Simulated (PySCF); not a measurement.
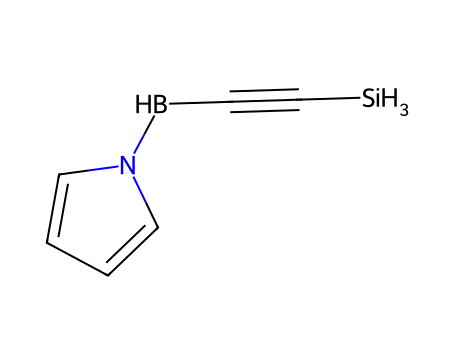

Computed geometry: GFN2-xTB optimisation. No frequency run is at hand to confirm it as a minimum. Method: CAM-B3LYP/def2-SVPD, gas phase (PySCF 2.14.0). Excitations: vertical, linear response.

**Give the HOMO–LUMO gap at this level.**

6.85 eV.

**Give the brightest of the 8 lowest singlets at this level.**

5.09 eV.

**What is the dipole moment?**

0.61 D.

**Estimate the lowest vertical singlet excitation.**

4.09 eV.

The geometry is semi-empirical. Around B, Si such bond lengths and angles can be off by a tenth of an ångström or more and by several degrees, and values that hang on the shape move with them.

Cost: the TDDFT CAM-B3LYP/def2-SVPD run behind this (17 atoms in its input) took 62 s (wall time) on one thread of Arm Neoverse V2, with a peak memory of 1.2 GiB. The host was shared, so the time is rough.
